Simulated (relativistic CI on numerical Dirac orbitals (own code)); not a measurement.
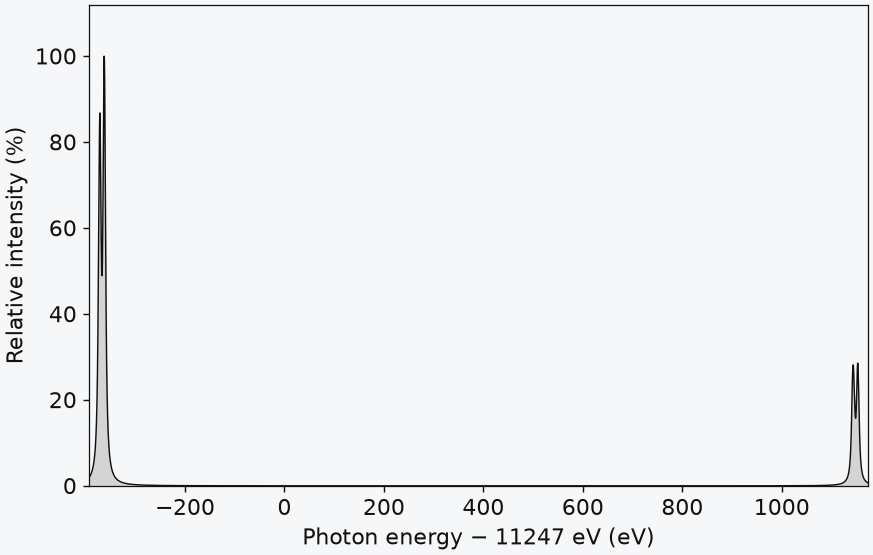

L₂,₃ X-ray absorption of Os⁶⁺, [Xe] 4f¹⁴ 5d², in a field of Oh symmetry with 10Dq = 78,450 cm⁻¹. Multiplet model: relativistic Dirac–Coulomb–Breit theory, one configuration a step, Slater integrals scaled by 0.8, 10 K, Voigt broadening (Lorentzian 5 eV, Gaussian 1 eV full widths), computed with a radial Dirac CI code.

> Give the peaks, the centroid and the ground-state spin.

The main maxima lie at 10875.9 eV (87), 10884.7 eV (100), 12390.4 eV (28) and 12399.7 eV (29), heights in % of the largest; the centroid is at 11246.9 eV. The lower edge holds 0.76 of the intensity (branching ratio, edges parted at 11644 eV), and the core spin-orbit splitting of the orbitals is 1550 eV. The ground state has S = 0.96.

Caveat: free-ion energies, so absolute edge positions are off by a few eV from solids.
